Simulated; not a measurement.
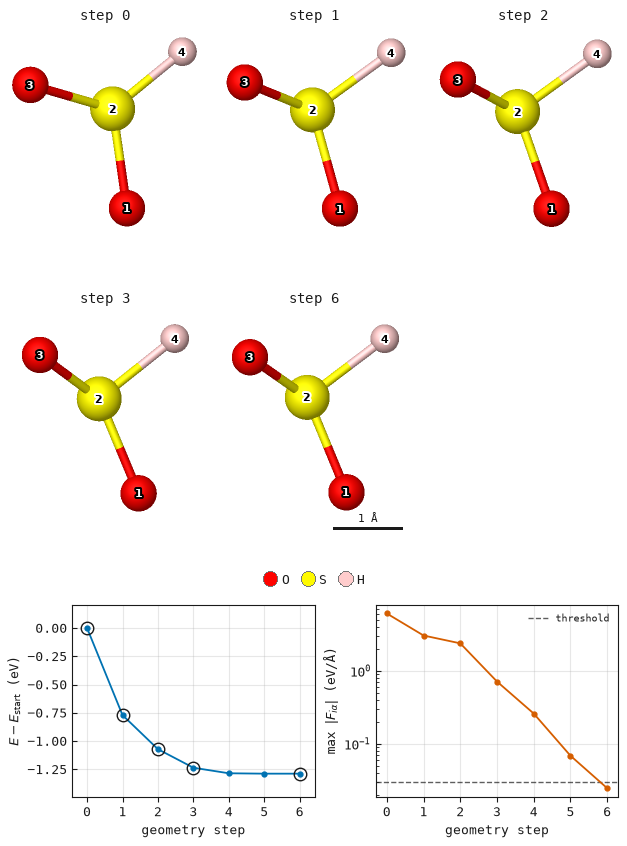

Frames of a relaxation of HSO$_{2}$ (multiplicity 2), marked on the history of the run. Style: ball-and-stick. Shown at a tilt.

Level of theory: UKS PBE-D4/def2-SVP. (force threshold 0.03 eV/Å; at most 250 steps)

Q: What happens along the run?

A: The largest move after the best rigid fit is that of S2, 0.24 Å. Largest moves by element: S 0.24 Å, O 0.22 Å, H 0.20 Å. Among the contacts that change: S2–O3 1.627 → 1.500 Å, S2–H4 1.360 → 1.422 Å, O1–S2 1.466 → 1.500 Å. Bond angles that change, for instance: O3–S2–H4 125.5° → 104.7°, O1–S2–H4 119.9° → 104.7°, O1–S2–O3 108.9° → 123.9°. Over 6 geometry steps the energy falls by 1.289 eV. The largest force component goes from 6.1 to 0.025 eV/Å. Cost: 5.5 s on 2 threads of Intel Xeon 6975P-C (shared host). From step 0 to 1: S2 moves most (0.20 Å), energy −0.770 eV. From step 1 to 2: O3 moves most (0.08 Å), energy −0.302 eV. From step 2 to 3: S2 moves most (0.14 Å), energy −0.164 eV. From step 3 to 6: S2 moves most (0.06 Å), energy −0.053 eV.

| step | E − E(0), eV | largest force component, eV/Å |
| --- | --- | --- |
| 0 | 0.0000 | 6.1157 |
| 1 | -0.7702 | 3.0540 |
| 2 | -1.0719 | 2.3851 |
| 3 | -1.2359 | 0.7149 |
| 4 | -1.2851 | 0.2606 |
| 5 | -1.2884 | 0.0689 |
| 6 | -1.2885 | 0.0247 |
